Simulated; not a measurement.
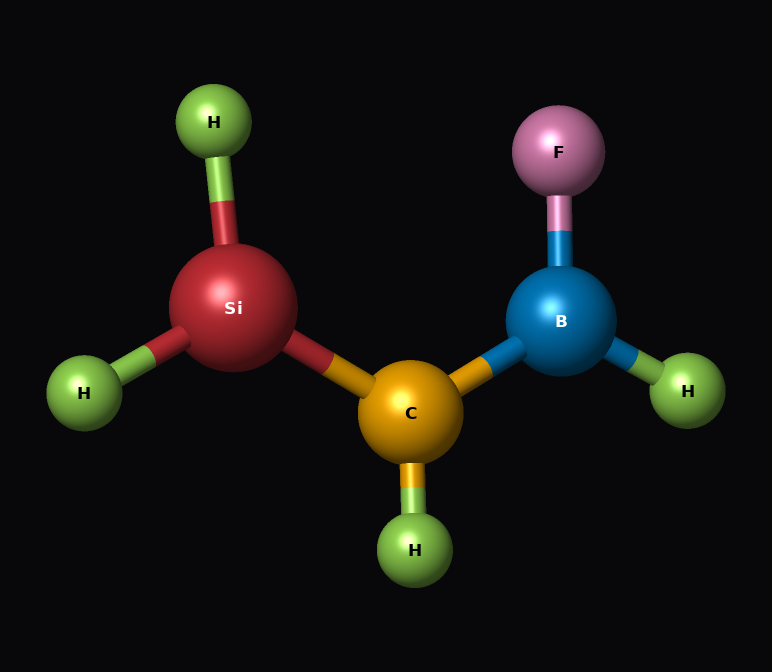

Ball-and-stick drawing of a structure.

> Which formula does it have?

CH₄BFSi, 8 atoms: 1 carbon, 4 hydrogen, 1 boron, 1 fluorine and 1 silicon.

> Which point group does it belong to?

Cs.

More results for the same structure follow; atom numbers are the same in all pictures, views and colours differ. The geometry was computed by an optimisation with PBE0-D4/def2-TZVP. No frequency run is at hand to confirm it as a minimum.

Shape

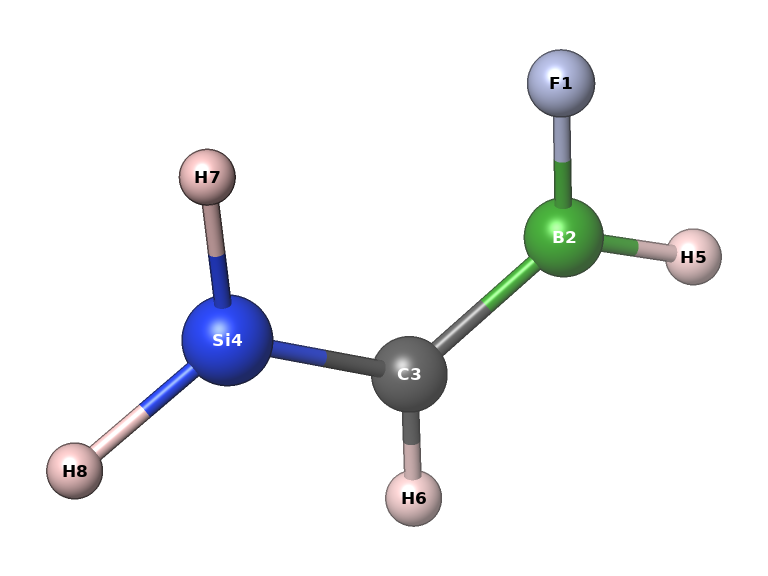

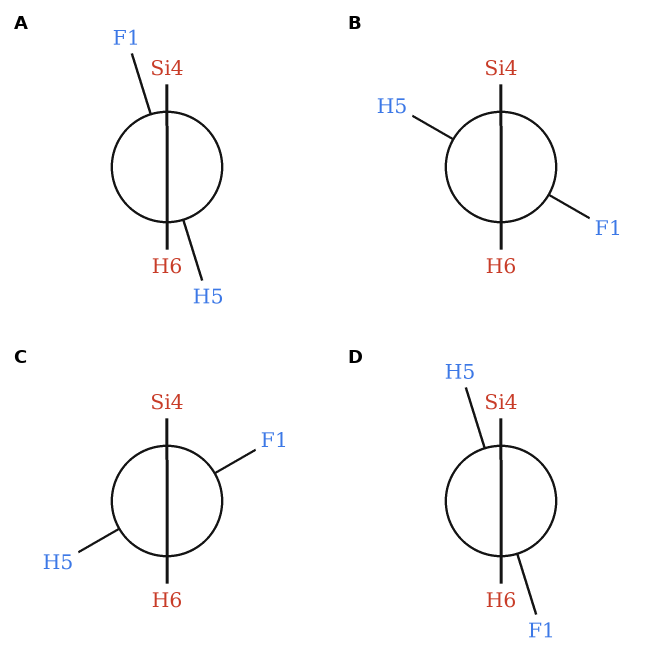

Distant atoms are faded towards the background colour. Bonds that would overlap in a projection are set slightly apart. No frequency run is at hand to confirm it as a minimum.

> Which Newman projection shows the view along C3–B2, with C3 in front?

A. The torsion angle Si4–C3–B2–F1 is 0°, synperiplanar (eclipsed).

Dipole moment

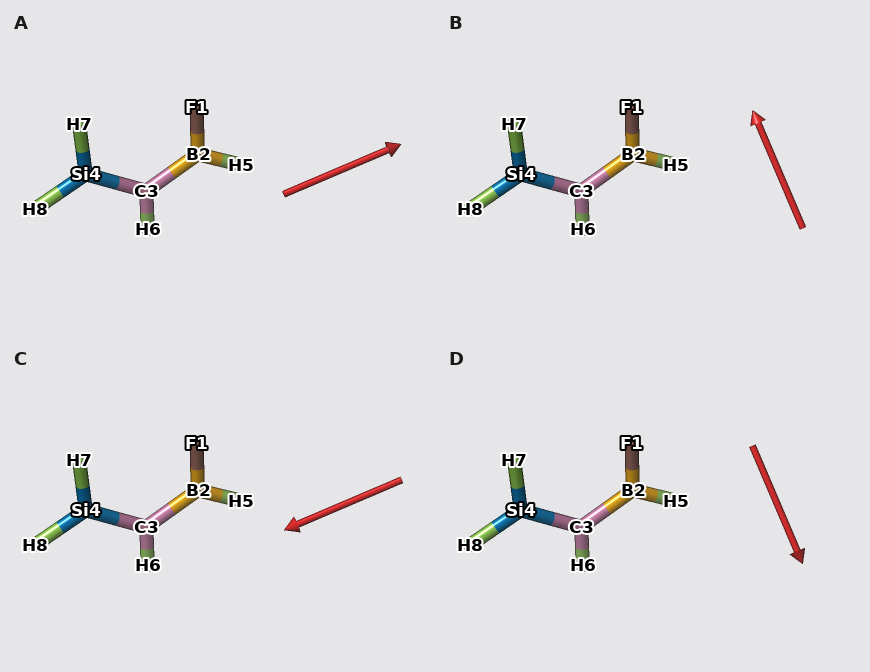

The same molecule four times, each with an arrow. No frequency run is at hand to confirm it as a minimum. Method: RKS PBE0-D4/def2-TZVP.

> Which arrow points along the dipole moment, from the negative to the positive end?

C. The dipole moment is 2.72 D; it points from the side of H5 to the side of H8 (the outermost atoms at the two ends).

Charges

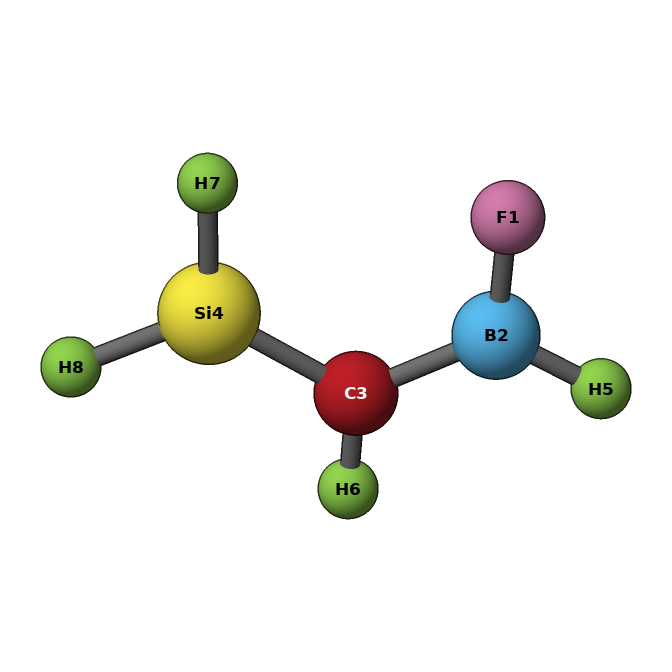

The questions are on Mulliken charges. No frequency run is at hand to confirm it as a minimum. Method: RKS PBE0-D4/def2-TZVP.

> Which atom carries the highest charge (most positive or least negative)?

B2 (0.27 e).

> And the lowest?

C3 (−0.37 e).

List the Mulliken charges.

| atom | value (e) |
| --- | --- |
| F1 | −0.27 |
| B2 | 0.27 |
| C3 | −0.37 |
| Si4 | 0.22 |
| H5 | −0.02 |
| H6 | 0.14 |
| H7 | 0.03 |
| H8 | 0.01 |

Electronic properties

No frequency run is at hand to confirm it as a minimum. Properties computed with RKS PBE-D4/def2-TZVPP.

> What is the dispersion correction?

−14.4 kJ/mol.

Mulliken values depend strongly on the basis set and can even reverse the polarity of a bond.

Wall-clock times with 8 atoms in the input: PBE-D4/def2-TZVPP, 1.9 s; PBE0-D4/def2-TZVP, 23 s. They ran on 2 threads of Arm Neoverse V2. Launch command: `dft run in.yaml --threads 2 --pin off --events-out ev --progress --plain --max-ram 4352MiB`. This isn't a like-for-like benchmark. The hosts were shared with other jobs. The program was a development build.
